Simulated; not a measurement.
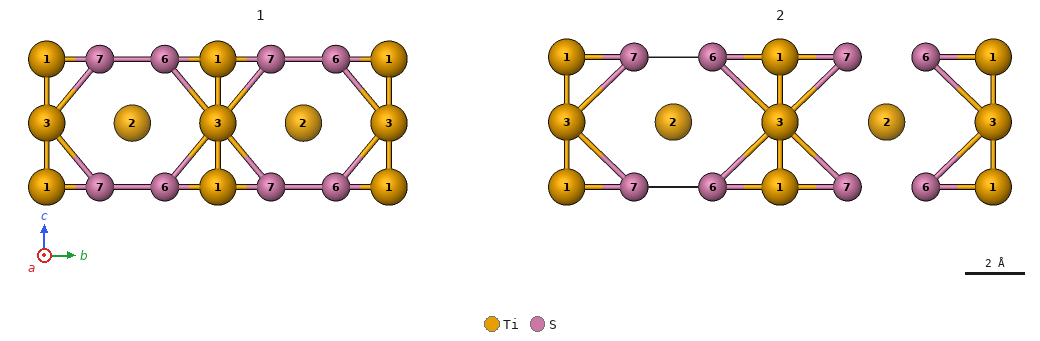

Two geometries of crystalline Ti$_{3}$S$_{4}$ (a generated structure, set up in P4/mmm) (coarse preliminary run), drawn at one scale. One is the start of a relaxation, the other its converged end. The picture is a ball-and-stick view of the cell of the calculation, repeated 1 × 2 × 1 with one cell outlined, seen along the a axis.

These are results of DFT PBE, scalar-relativistic, plane waves, PAW, not measurements. (plane-wave cutoff 420 eV; k-point mesh 4 × 4 × 4; occupations gaussian; smearing width 0.1 eV; collinear spin; cell and atoms relaxed; force threshold 0.04 eV/Å; at most 70 steps)

Which of the two is the end point?

Structure 2 is the relaxed one. After 11 accepted moves (13 points after the start) the energy has fallen by 1653 meV per atom. The largest force component goes from 14 to 0.0086 eV/Å. The pressure goes from 41.68 to −0.11 GPa. The SCF was repeated twice at an unchanged geometry on a basis and grid sized afresh for the cell, which shifted the energy by 24.0 meV per atom at most. The largest moves relative to the cell, 0.042 Å, are those of S atoms. Ti stays in place. The volume changes by +57.8 %, with a = b 5.833 → 7.268 Å (+24.6 %), c 4.356 → 4.428 Å (+1.6 %). Near-neighbour distances that change, for instance: S–S 2.559 → 3.248 Å, S–Ti 1.810 → 2.297 Å, S–S 2.214 → 2.675 Å, S–Ti 2.832 → 3.190 Å. Bond angles that change, for instance: Ti–S–Ti 100.6° → 87.9°. The space group stays P4/mmm (No. 123). The program noted that the starting moments weren't kept. The run may lie on a higher electronic state than the lowest, so the end point isn't shown to be the ground-state structure.

Limits of the set-up: layers or molecules are held without a dispersion correction, so their spacing is unreliable.

Time and hardware: the PBE cell relaxation behind this (7 atoms in its input) took 4.8 min (wall time) on one thread of Intel Xeon 6975P-C (Granite Rapids), with a peak memory of 0.82 GiB. Command: `dft run input.yaml --threads 1 --pin off --max-ram 2560MiB --backend cpu --events-out ev --progress --plain --runs-dir out`. The host was shared, so the time is rough. The program was a development build.
